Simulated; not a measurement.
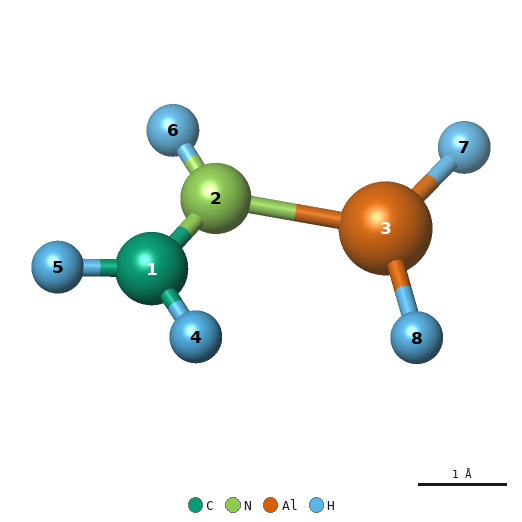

(Drawn from a calculation with the program.)

The view is orthographic, and the bar gives the scale. The species has charge +1 and is a spin singlet. Geometry: atoms displaced at random (about 0.03 Å) from a stationary point of GFN2-xTB.

Write Cartesian coordinates in Å in the frame of the picture: x to the right, y up, z towards the viewer, origin at the mean of the atomic positions.

```xyz
8
CH5AlN
C   -1.21  -0.33   0.44
N   -0.47   0.47  -0.23
Al   1.46   0.12  -0.34
H   -0.70  -1.11   0.99
H   -2.27  -0.32   0.53
H   -0.96   1.24  -0.73
H    2.35   1.05  -1.19
H    1.81  -1.12   0.53
```

The CCSD(T)/def2-TZVPP run behind this (8 atoms in its input) needed 69 s (wall time) on 4 threads (processor not recorded). The program was a development build.
